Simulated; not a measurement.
## WO: geometry relaxation (part 1 of 3)

System: WO (F-43m, 2 atoms in the cell).
Method: DFT r2SCAN+U, scalar-relativistic, plane waves, PAW, Ueff = 6.2 eV on W d, no spin polarisation.

The structure was built on a prototype by a generator; it need not be a known phase. It belongs to a series of runs on one base structure; here: no spin polarisation.

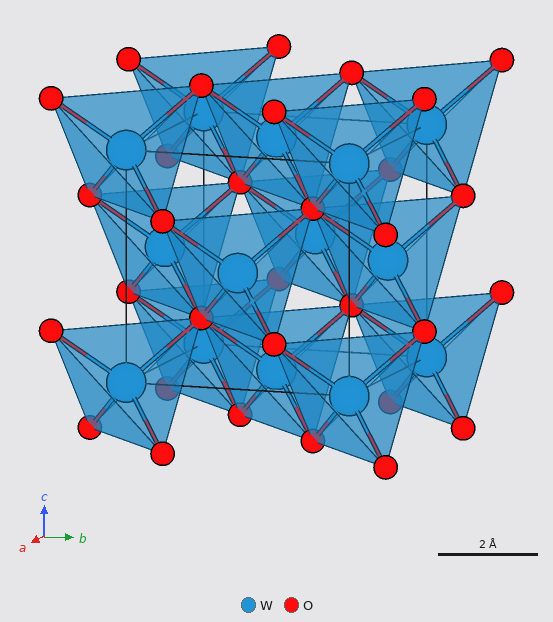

*The starting structure (polyhedral view of the cell 4 times as large as that of the calculation, set on its symmetry axes, seen slightly off an axis; polyhedra are completed across the faces of the cell). An atom can appear more than once, as a periodic image.*

## The input
```yaml
crystal:
  lattice:
    - [0.0, 2.3991320505, 2.3991320505]
    - [2.3991320505, 0.0, 2.3991320505]
    - [2.3991320505, 2.3991320505, 0.0]
  atoms:
    - { symbol: W, position: [0.0, 0.0, 0.0] }
    - { symbol: O, position: [0.25, 0.25, 0.25] }
basis:
  ecutwfc: 500
kpoints:
  mp_grid: { grid: [10, 10, 10] }
hamiltonian:
  xc: r2scan
  hubbard: { sites: [{ species: W, l: d, u_eff: 6.2 }] }
scf:
  occupations: { method: gaussian, width: 0.02 }
output:
  forces: true
  stress: true
  eigenvalues: true
relax:
  adjacent_minimum: "off"
  f_tol: 0.01
  max_steps: 60
  cell: { stress_tol: 0.05 }
```

Hardware: 1 thread of Intel Xeon @ 2.50GHz (Skylake/Cascade Lake), 189 GiB of memory available, shared host.

Run as:
```bash
dft run input.yaml --threads 1 --pin off --max-ram 2560MiB --backend cpu --events-out ev --progress --plain --runs-dir out
```

## The program's output
```
W: projections on atomic orbitals take those of the free atom [Kr 4d10 4f14] 5s2 5p6 5d4 6s2, of charge +0.00 (hamiltonian.pseudopotentials.projection_atoms); the dataset's partial waves leave at most 6.5e-5 of an orbital's norm unspanned inside its sphere
O: projections on atomic orbitals take those of the free atom [He] 2s2 2p4, of charge +0.00 (hamiltonian.pseudopotentials.projection_atoms); the dataset's partial waves leave at most 1.9e-8 of an orbital's norm unspanned inside its sphere
Engine: dft, x86_64-unknown-linux-gnu
Pseudopotentials: kind: paw
Pseudopotential: W, paw, valence charge 14, recommended cutoff 500 eV (meta_gga), W.paw
Pseudopotential: O, paw, valence charge 6, recommended cutoff 500 eV (meta_gga), O.paw
Functional definition: r2SCAN
  parameter k0 = 0.174
  parameter k1 = 0.065
  parameter a1 = 4.9479
  exchange = r2scan_x(k0 = k0, k1 = k1, a1 = a1)
  correlation = r2scan_c
Crystal: 2 atoms, lattice volume = 27.618 Å³
Basis set: ecut = 500 eV, 725 PW (Γ), exchange–correlation on 100×100×100 points (64 copies of the dense FFT grid, shifted against one another)
Bands: 14, of which v1, the nominal top of the filled ones, is band 10 counted from 1 (9 counted from 0)
Symmetry: 24 space group operations
Space group: F-43m (ITA 216), of the structure as read, at distance tolerance 3.0e-5 Å
k-points: 47 of 1000 (time reversal used)
Non-local potential: W, projectors of the file, l = 0: 3, l = 1: 2, l = 2: 2, l = 3: 1
Non-local potential: O, projectors of the file, l = 0: 2, l = 1: 2, l = 2: 1
PAW form: soft (Blöchl's): semilocal exchange-correlation on the pseudo side does not see the compensation charge
PAW frozen core: W, regenerated for the run's functional (the file was generated under x = pbe(κ = 0.804, μ = 0.2195149727645171), c = pbe(β = 0.06672455060314922))
PAW frozen core: O, regenerated for the run's functional (the file was generated under x = pbe(κ = 0.804, μ = 0.2195149727645171), c = pbe(β = 0.06672455060314922))
PAW one-centre angular grid: W, 590 points (default); XC on 160 Gauss nodes
PAW one-centre angular grid: O, 302 points (default); XC on 160 Gauss nodes
Initial density: superposition of atomic densities (chi_scale 0.1, normalization cell, long waves kept (reshape's long-wave potential 0.00 eV rms))
Initial wavefunctions: pseudopotential atomic-orbital guess
Functional: x = r2scan, c = r2scan; τ floored in thin density (d = 2e-4 eV/Å³)
iter 1 solved again at ethr=2.91e-3 eV; its pass at ethr=3.10e-3 eV (dr2=5.82e-1 eV) is discarded
SCF iter   1: F=—  HF=-10955.491828 eV  |F-HF|=—  |Δ(HF+E_count)|=         —  Δρ=4.84e-2  dr2=5.81e-1  dr2_τ=1.56e-1  ethr=2.91e-3  ⟨swp⟩=1.0  Hψ=4273  notcnv=0
preconditioner: auto → none  [insulator: Δε(μ)=0.062 eV  Ē_g=11.237 eV  σ=0.020 eV  W_gap=0.60  n_scr=8 (ndim 8)  ℏωp=24.5 eV  f_vac=0.000  D(μ)=1.72/eV (n_scr^D=14)  ε∞_Penn≈5.7]
SCF iter   2: F=—  HF=-10955.812156 eV  |F-HF|=—  |Δ(HF+E_count)|=   3.20e-1  Δρ=5.20e-2  dr2=5.28e-1  dr2_τ=1.20e-1  ethr=2.90e-3  ⟨swp⟩=2.4  Hψ=1158  notcnv=0
SCF iter   3: F=—  HF=-10955.775749 eV  |F-HF|=—  |Δ(HF+E_count)|=   3.64e-2  Δρ=1.84e-2  dr2=4.42e-2  dr2_τ=4.30e-3  ethr=2.64e-3  ⟨swp⟩=2.0  Hψ=1205  notcnv=0  defer=7
SCF iter   4: F=—  HF=-10955.886478 eV  |F-HF|=—  |Δ(HF+E_count)|=   1.11e-1  Δρ=1.15e-2  dr2=2.06e-2  dr2_τ=1.82e-3  ethr=2.21e-4  ⟨swp⟩=2.8  Hψ=1219  notcnv=0  defer=7
SCF iter   5: F=—  HF=-10955.949446 eV  |F-HF|=—  |Δ(HF+E_count)|=   6.30e-2  Δρ=1.76e-2  dr2=6.44e-2  dr2_τ=4.35e-3  ethr=1.03e-4  ⟨swp⟩=2.0  Hψ=1186  notcnv=0  defer=7  recentre
SCF iter   6: F=—  HF=-10955.829050 eV  |F-HF|=—  |Δ(HF+E_count)|=   1.20e-1  Δρ=1.61e-2  dr2=6.29e-2  dr2_τ=3.93e-3  ethr=1.03e-4  ⟨swp⟩=2.8  Hψ=1363  notcnv=0  defer=7
SCF iter   7: F=—  HF=-10955.796841 eV  |F-HF|=—  |Δ(HF+E_count)|=   3.22e-2  Δρ=1.61e-2  dr2=7.06e-2  dr2_τ=5.23e-3  ethr=1.03e-4  ⟨swp⟩=2.0  Hψ=1166  notcnv=0  defer=7
SCF iter   8: F=—  HF=-10955.767517 eV  |F-HF|=—  |Δ(HF+E_count)|=   2.93e-2  Δρ=2.06e-2  dr2=1.16e-1  dr2_τ=8.62e-3  ethr=1.03e-4  ⟨swp⟩=2.3  Hψ=961  notcnv=0  defer=7
SCF iter   9: F=—  HF=-10955.809763 eV  |F-HF|=—  |Δ(HF+E_count)|=   4.22e-2  Δρ=1.83e-2  dr2=8.96e-2  dr2_τ=6.72e-3  ethr=1.03e-4  ⟨swp⟩=2.1  Hψ=917  notcnv=0  defer=7
SCF iter  10: F=—  HF=-10955.848344 eV  |F-HF|=—  |Δ(HF+E_count)|=   3.86e-2  Δρ=1.77e-2  dr2=8.20e-2  dr2_τ=6.95e-3  ethr=1.03e-4  ⟨swp⟩=2.1  Hψ=1088  notcnv=0  defer=7
SCF iter  11: F=—  HF=-10955.910118 eV  |F-HF|=—  |Δ(HF+E_count)|=   6.18e-2  Δρ=2.09e-2  dr2=1.17e-1  dr2_τ=9.61e-3  ethr=1.03e-4  ⟨swp⟩=2.0  Hψ=999  notcnv=0  defer=6
SCF iter  12: F=—  HF=-10956.013240 eV  |F-HF|=—  |Δ(HF+E_count)|=   1.03e-1  Δρ=2.76e-2  dr2=2.05e-1  dr2_τ=1.61e-2  ethr=1.03e-4  ⟨swp⟩=2.5  Hψ=1307  notcnv=0  defer=6
SCF iter  13: F=—  HF=-10955.874826 eV  |F-HF|=—  |Δ(HF+E_count)|=   1.38e-1  Δρ=1.71e-2  dr2=7.64e-2  dr2_τ=6.30e-3  ethr=1.03e-4  ⟨swp⟩=3.1  Hψ=1393  notcnv=0  defer=6
SCF iter  14: F=—  HF=-10955.605211 eV  |F-HF|=—  |Δ(HF+E_count)|=   2.70e-1  Δρ=2.96e-2  dr2=2.53e-1  dr2_τ=1.88e-2  ethr=1.03e-4  ⟨swp⟩=3.0  Hψ=1719  notcnv=0  defer=6  recentre
SCF iter  15: F=—  HF=-10955.679674 eV  |F-HF|=—  |Δ(HF+E_count)|=   7.45e-2  Δρ=2.47e-2  dr2=1.70e-1  dr2_τ=1.28e-2  ethr=1.03e-4  ⟨swp⟩=2.0  Hψ=1072  notcnv=0  defer=7
SCF iter  16: F=—  HF=-10955.838698 eV  |F-HF|=—  |Δ(HF+E_count)|=   1.59e-1  Δρ=1.84e-2  dr2=8.84e-2  dr2_τ=7.41e-3  ethr=1.03e-4  ⟨swp⟩=2.8  Hψ=1324  notcnv=0  defer=7
SCF iter  17: F=—  HF=-10955.881336 eV  |F-HF|=—  |Δ(HF+E_count)|=   4.26e-2  Δρ=1.86e-2  dr2=9.51e-2  dr2_τ=7.83e-3  ethr=1.03e-4  ⟨swp⟩=2.0  Hψ=1168  notcnv=0  defer=6
SCF iter  18: F=—  HF=-10956.137622 eV  |F-HF|=—  |Δ(HF+E_count)|=   2.56e-1  Δρ=3.04e-2  dr2=2.74e-1  dr2_τ=2.02e-2  ethr=1.03e-4  ⟨swp⟩=2.9  Hψ=1405  notcnv=0  defer=7  recentre
SCF iter  19: F=—  HF=-10955.923597 eV  |F-HF|=—  |Δ(HF+E_count)|=   2.14e-1  Δρ=2.13e-2  dr2=1.32e-1  dr2_τ=9.69e-3  ethr=1.03e-4  ⟨swp⟩=2.9  Hψ=1583  notcnv=0  defer=4
SCF iter  20: F=—  HF=-10956.004446 eV  |F-HF|=—  |Δ(HF+E_count)|=   8.08e-2  Δρ=2.64e-2  dr2=2.06e-1  dr2_τ=1.51e-2  ethr=1.03e-4  ⟨swp⟩=2.3  Hψ=984  notcnv=0  defer=4
SCF iter  21: F=—  HF=-10956.169186 eV  |F-HF|=—  |Δ(HF+E_count)|=   1.65e-1  Δρ=2.98e-2  dr2=2.62e-1  dr2_τ=1.86e-2  ethr=1.03e-4  ⟨swp⟩=2.9  Hψ=1374  notcnv=0  defer=4
SCF iter  22: F=—  HF=-10956.292723 eV  |F-HF|=—  |Δ(HF+E_count)|=   1.24e-1  Δρ=3.28e-2  dr2=3.30e-1  dr2_τ=2.29e-2  ethr=1.03e-4  ⟨swp⟩=2.5  Hψ=1177  notcnv=0  defer=3
SCF iter  23: F=—  HF=-10955.995184 eV  |F-HF|=—  |Δ(HF+E_count)|=   2.98e-1  Δρ=2.25e-2  dr2=1.39e-1  dr2_τ=1.00e-2  ethr=1.03e-4  ⟨swp⟩=3.1  Hψ=1464  notcnv=0  defer=2
SCF iter  24: F=—  HF=-10955.820204 eV  |F-HF|=—  |Δ(HF+E_count)|=   1.75e-1  Δρ=1.47e-2  dr2=5.11e-2  dr2_τ=4.16e-3  ethr=1.03e-4  ⟨swp⟩=2.7  Hψ=1518  notcnv=0  defer=4
SCF iter  25: F=—  HF=-10955.627765 eV  |F-HF|=—  |Δ(HF+E_count)|=   1.92e-1  Δρ=2.37e-2  dr2=1.47e-1  dr2_τ=1.05e-2  ethr=1.03e-4  ⟨swp⟩=2.8  Hψ=1482  notcnv=0  defer=5  recentre
SCF iter  26: F=—  HF=-10955.883307 eV  |F-HF|=—  |Δ(HF+E_count)|=   2.56e-1  Δρ=1.73e-2  dr2=9.01e-2  dr2_τ=6.72e-3  ethr=1.03e-4  ⟨swp⟩=2.9  Hψ=1614  notcnv=0  defer=5
SCF iter  27: F=—  HF=-10956.136661 eV  |F-HF|=—  |Δ(HF+E_count)|=   2.53e-1  Δρ=2.85e-2  dr2=2.24e-1  dr2_τ=1.71e-2  ethr=1.03e-4  ⟨swp⟩=2.8  Hψ=1561  notcnv=0  defer=5  recentre
SCF iter  28: F=—  HF=-10955.855942 eV  |F-HF|=—  |Δ(HF+E_count)|=   2.81e-1  Δρ=1.65e-2  dr2=7.92e-2  dr2_τ=6.03e-3  ethr=1.03e-4  ⟨swp⟩=3.0  Hψ=1623  notcnv=0  defer=5
SCF iter  29: F=—  HF=-10955.975076 eV  |F-HF|=—  |Δ(HF+E_count)|=   1.19e-1  Δρ=2.27e-2  dr2=1.49e-1  dr2_τ=1.12e-2  ethr=1.03e-4  ⟨swp⟩=2.8  Hψ=1392  notcnv=0  defer=5
SCF iter  30: F=—  HF=-10955.890130 eV  |F-HF|=—  |Δ(HF+E_count)|=   8.49e-2  Δρ=1.63e-2  dr2=7.42e-2  dr2_τ=5.66e-3  ethr=1.03e-4  ⟨swp⟩=2.1  Hψ=1070  notcnv=0  defer=6
SCF iter  31: F=—  HF=-10955.837346 eV  |F-HF|=—  |Δ(HF+E_count)|=   5.28e-2  Δρ=1.81e-2  dr2=9.72e-2  dr2_τ=7.07e-3  ethr=1.03e-4  ⟨swp⟩=2.4  Hψ=1205  notcnv=0  defer=5
SCF iter  32: F=—  HF=-10956.256234 eV  |F-HF|=—  |Δ(HF+E_count)|=   4.19e-1  Δρ=3.44e-2  dr2=3.62e-1  dr2_τ=2.56e-2  ethr=1.03e-4  ⟨swp⟩=3.2  Hψ=1633  notcnv=0  defer=6  recentre
SCF iter  33: F=—  HF=-10955.584826 eV  |F-HF|=—  |Δ(HF+E_count)|=   6.71e-1  Δρ=2.72e-2  dr2=2.19e-1  dr2_τ=1.62e-2  ethr=1.03e-4  ⟨swp⟩=3.2  Hψ=1876  notcnv=0  defer=6
SCF iter  34: F=—  HF=-10955.874323 eV  |F-HF|=—  |Δ(HF+E_count)|=   2.89e-1  Δρ=1.77e-2  dr2=9.72e-2  dr2_τ=7.06e-3  ethr=1.03e-4  ⟨swp⟩=2.9  Hψ=1733  notcnv=0  defer=4
SCF iter  35: F=—  HF=-10956.045479 eV  |F-HF|=—  |Δ(HF+E_count)|=   1.71e-1  Δρ=3.00e-2  dr2=2.77e-1  dr2_τ=2.04e-2  ethr=1.03e-4  ⟨swp⟩=3.0  Hψ=1397  notcnv=0  defer=4  recentre
SCF iter  36: F=—  HF=-10956.109858 eV  |F-HF|=—  |Δ(HF+E_count)|=   6.44e-2  Δρ=2.93e-2  dr2=2.48e-1  dr2_τ=1.78e-2  ethr=1.03e-4  ⟨swp⟩=2.5  Hψ=1314  notcnv=0  defer=6
SCF iter  37: F=—  HF=-10956.662496 eV  |F-HF|=—  |Δ(HF+E_count)|=   5.53e-1  Δρ=3.09e-2  dr2=3.57e-1  dr2_τ=2.03e-2  ethr=1.03e-4  ⟨swp⟩=3.5  Hψ=1568  notcnv=0  defer=6
SCF iter  38: F=—  HF=-10956.199452 eV  |F-HF|=—  |Δ(HF+E_count)|=   4.63e-1  Δρ=3.10e-2  dr2=2.74e-1  dr2_τ=2.04e-2  ethr=1.03e-4  ⟨swp⟩=3.1  Hψ=1818  notcnv=0  defer=3
SCF iter  39: F=—  HF=-10956.504192 eV  |F-HF|=—  |Δ(HF+E_count)|=   3.05e-1  Δρ=3.22e-2  dr2=3.27e-1  dr2_τ=2.37e-2  ethr=1.03e-4  ⟨swp⟩=2.6  Hψ=1499  notcnv=0  defer=2
SCF iter  40: F=—  HF=-10955.965391 eV  |F-HF|=—  |Δ(HF+E_count)|=   5.39e-1  Δρ=2.19e-2  dr2=1.22e-1  dr2_τ=9.98e-3  ethr=1.03e-4  ⟨swp⟩=3.2  Hψ=1693  notcnv=0  defer=3
SCF iter  41: F=—  HF=-10955.828073 eV  |F-HF|=—  |Δ(HF+E_count)|=   1.37e-1  Δρ=1.74e-2  dr2=7.85e-2  dr2_τ=6.18e-3  ethr=1.03e-4  ⟨swp⟩=2.9  Hψ=1563  notcnv=0  defer=6
SCF iter  42: F=—  HF=-10955.532137 eV  |F-HF|=—  |Δ(HF+E_count)|=   2.96e-1  Δρ=2.80e-2  dr2=2.26e-1  dr2_τ=1.65e-2  ethr=1.03e-4  ⟨swp⟩=3.1  Hψ=1587  notcnv=0  defer=6  recentre
SCF iter  43: F=—  HF=-10955.844982 eV  |F-HF|=—  |Δ(HF+E_count)|=   3.13e-1  Δρ=1.74e-2  dr2=8.57e-2  dr2_τ=6.39e-3  ethr=1.03e-4  ⟨swp⟩=3.0  Hψ=1744  notcnv=0  defer=4
SCF iter  44: F=—  HF=-10955.862774 eV  |F-HF|=—  |Δ(HF+E_count)|=   1.78e-2  Δρ=1.65e-2  dr2=7.90e-2  dr2_τ=5.69e-3  ethr=1.03e-4  ⟨swp⟩=1.0  Hψ=792  notcnv=0  defer=4
SCF iter  45: F=—  HF=-10955.793707 eV  |F-HF|=—  |Δ(HF+E_count)|=   6.91e-2  Δρ=1.68e-2  dr2=7.96e-2  dr2_τ=5.68e-3  ethr=1.03e-4  ⟨swp⟩=2.0  Hψ=942  notcnv=0  defer=4
SCF iter  46: F=—  HF=-10955.756413 eV  |F-HF|=—  |Δ(HF+E_count)|=   3.73e-2  Δρ=1.93e-2  dr2=1.04e-1  dr2_τ=7.57e-3  ethr=1.03e-4  ⟨swp⟩=2.0  Hψ=1098  notcnv=0  defer=5
SCF iter  47: F=—  HF=-10955.780846 eV  |F-HF|=—  |Δ(HF+E_count)|=   2.44e-2  Δρ=1.78e-2  dr2=9.75e-2  dr2_τ=5.49e-3  ethr=1.03e-4  ⟨swp⟩=2.6  Hψ=1183  notcnv=0  defer=5
SCF iter  48: F=—  HF=-10955.832861 eV  |F-HF|=—  |Δ(HF+E_count)|=   5.20e-2  Δρ=1.28e-2  dr2=3.06e-2  dr2_τ=2.67e-3  ethr=1.03e-4  ⟨swp⟩=2.7  Hψ=1473  notcnv=0  defer=6
SCF iter  49: F=—  HF=-10956.030538 eV  |F-HF|=—  |Δ(HF+E_count)|=   1.98e-1  Δρ=2.91e-2  dr2=2.46e-1  dr2_τ=1.88e-2  ethr=1.03e-4  ⟨swp⟩=3.2  Hψ=1505  notcnv=0  defer=5  recentre
SCF iter  50: F=—  HF=-10955.907077 eV  |F-HF|=—  |Δ(HF+E_count)|=   1.23e-1  Δρ=1.79e-2  dr2=8.60e-2  dr2_τ=6.20e-3  ethr=1.03e-4  ⟨swp⟩=2.2  Hψ=1186  notcnv=0  defer=6
SCF iter  51: F=—  HF=-10956.035274 eV  |F-HF|=—  |Δ(HF+E_count)|=   1.28e-1  Δρ=2.53e-2  dr2=1.77e-1  dr2_τ=1.27e-2  ethr=1.03e-4  ⟨swp⟩=2.6  Hψ=1290  notcnv=0  defer=6
SCF iter  52: F=—  HF=-10955.937276 eV  |F-HF|=—  |Δ(HF+E_count)|=   9.80e-2  Δρ=2.07e-2  dr2=1.19e-1  dr2_τ=8.64e-3  ethr=1.03e-4  ⟨swp⟩=2.5  Hψ=1226  notcnv=0  defer=6
SCF iter  53: F=—  HF=-10955.847160 eV  |F-HF|=—  |Δ(HF+E_count)|=   9.01e-2  Δρ=1.65e-2  dr2=7.63e-2  dr2_τ=5.48e-3  ethr=1.03e-4  ⟨swp⟩=2.5  Hψ=1294  notcnv=0  defer=6
SCF iter  54: F=—  HF=-10955.632629 eV  |F-HF|=—  |Δ(HF+E_count)|=   2.15e-1  Δρ=2.74e-2  dr2=2.22e-1  dr2_τ=1.62e-2  ethr=1.03e-4  ⟨swp⟩=3.0  Hψ=1583  notcnv=0  defer=6  recentre
SCF iter  55: F=—  HF=-10955.664540 eV  |F-HF|=—  |Δ(HF+E_count)|=   3.19e-2  Δρ=2.54e-2  dr2=1.89e-1  dr2_τ=1.37e-2  ethr=1.03e-4  ⟨swp⟩=1.8  Hψ=911  notcnv=0  defer=4
SCF iter  56: F=—  HF=-10955.414485 eV  |F-HF|=—  |Δ(HF+E_count)|=   2.50e-1  Δρ=3.51e-2  dr2=3.84e-1  dr2_τ=2.74e-2  ethr=1.03e-4  ⟨swp⟩=2.8  Hψ=1322  notcnv=0  defer=4
SCF iter  57: F=—  HF=-10955.718778 eV  |F-HF|=—  |Δ(HF+E_count)|=   3.04e-1  Δρ=2.23e-2  dr2=1.50e-1  dr2_τ=1.05e-2  ethr=1.03e-4  ⟨swp⟩=2.9  Hψ=1725  notcnv=0  defer=5
```

Run time: the r2SCAN+U cell relaxation behind this (2 atoms in its input) took 3.2 min (wall time) on one thread of Intel Xeon at 2.5 GHz (Skylake/Cascade Lake). The machine was shared with other jobs. The program was a development build.
